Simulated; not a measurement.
**H4O4Ti···HCl: density, localisation and related maps**

```json
{"atom": "Ti", "x (Å)": "0.2406", "y (Å)": "0.3341", "z (Å)": "-0.4540"}
{"atom": "Cl", "x (Å)": "-0.1011", "y (Å)": "-0.4152", "z (Å)": "3.2661"}
{"atom": "O", "x (Å)": "1.6701", "y (Å)": "-0.1326", "z (Å)": "-1.4418"}
{"atom": "H", "x (Å)": "2.1027", "y (Å)": "-1.0047", "z (Å)": "-1.4722"}
{"atom": "O", "x (Å)": "-0.8530", "y (Å)": "1.3452", "z (Å)": "-1.4713"}
{"atom": "H", "x (Å)": "-1.8201", "y (Å)": "1.4036", "z (Å)": "-1.3720"}
{"atom": "O", "x (Å)": "-0.5990", "y (Å)": "-1.0438", "z (Å)": "0.2761"}
{"atom": "H", "x (Å)": "-0.6367", "y (Å)": "-1.1821", "z (Å)": "1.2602"}
{"atom": "O", "x (Å)": "0.7976", "y (Å)": "1.2666", "z (Å)": "1.0801"}
{"atom": "H", "x (Å)": "1.6542", "y (Å)": "1.7222", "z (Å)": "1.1721"}
{"atom": "H", "x (Å)": "0.3810", "y (Å)": "0.4974", "z (Å)": "2.3500"}
```

All numbers below come from an electronic-structure code, RKS PBE-D4/def2-SVP.

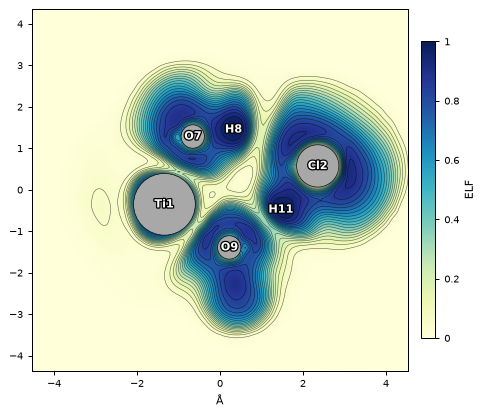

Figure 1. Electron localisation function on the plane of atoms Ti1, O7 and H8. Grey discs cover the atomic cores.

Q: Describe what can be read from this map.

A:
- Atoms in the plane: Ti, Cl, O and H.
- O9···H11 (1.54 Å): the ELF dips to about 0.30 between them.
- Ti–O (1.77 Å): the ELF peaks at about 0.85 in the valence shell of O, 0.5 Å from its nucleus, and drops to about 0.25 between the two atoms.
- O–H (0.99 Å): the ELF climbs to about 1 towards the hydrogen, as it does in any bond to H: an ordinary covalent bond to hydrogen.
- Ti–O (1.88 Å): the ELF peaks at about 0.85 in the valence shell of O, 0.6 Å from its nucleus, and drops to about 0.20 between the two atoms.
- Cl–H (1.38 Å): the ELF climbs to about 1 towards the hydrogen; a covalent bond by its length.
- The ELF also peaks beside Cl2, away from the bonds: lone-pair regions.

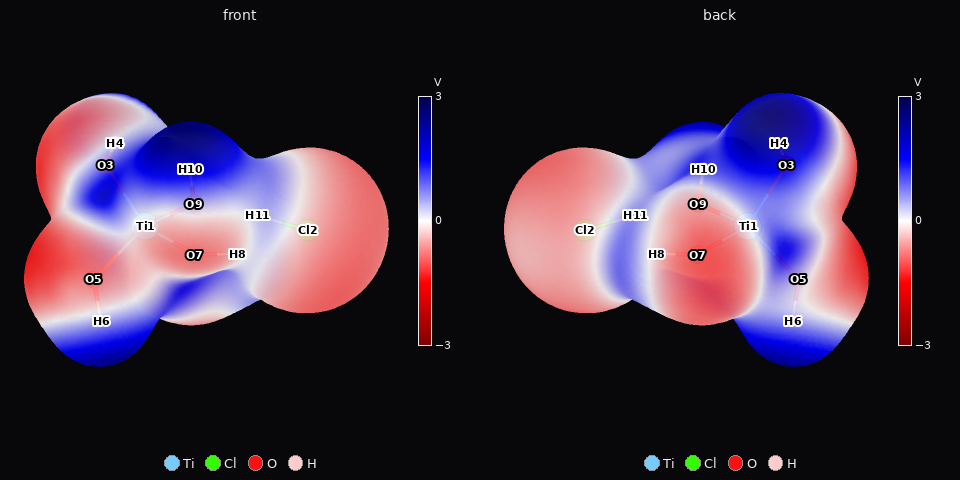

Figure 2. The electrostatic potential painted on the density surface at 0.002 e/bohr³, seen from the front and from behind; the colour scale runs from red (negative) to blue (positive).

Q: Which sites attract a positive test charge, and which a negative one?

A: A positive charge is drawn to the negative regions and a negative charge to the positive ones. The most negative region (about −1.3 V, or −30 kcal/mol for a unit charge) lies over O5, the most positive (about +2.7 V, or +62 kcal/mol for a unit charge) over H4 and H10. O5 is a likely acceptor of a hydrogen bond.

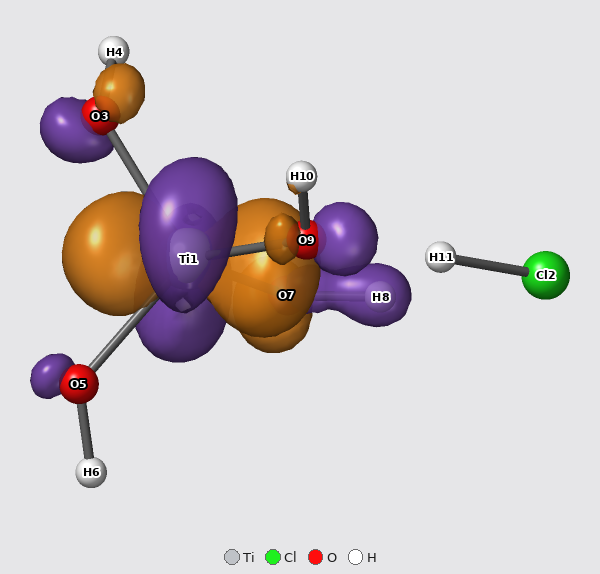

Figure 3. The LUMO at ±0.15 Å⁻³ᐟ² (orange and purple are the two phases), seen across its widest extent.

Q: What is the character of this orbital?

A: By Hirshfeld shares it lies mainly on Ti1 (about 75 %) and O7 (about 5 %). Its energy is −2.70 eV.

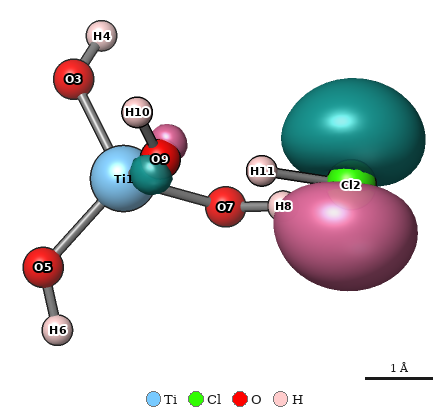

Figure 4. The HOMO at ±0.15 Å⁻³ᐟ² (teal and pink are the two phases), seen at a tilt.

Q: Where does this orbital lie, and at what energy?

A: Its weight (Hirshfeld) is mainly on Cl2 (about 90 %); largely a lone pair of Cl2. Its energy is −6.87 eV.

Run time: the PBE-D4/def2-SVP relaxation behind this (11 atoms in its input) needed 41 s of wall time on 4 threads of Arm Neoverse V2, with a peak memory of 0.21 GiB. Command: `dft run input.yaml --threads 4 --pin off --max-ram 5120MiB --backend cpu --events-out ev --progress --plain --runs-dir out`. The host was shared with other jobs. The program was a development build.
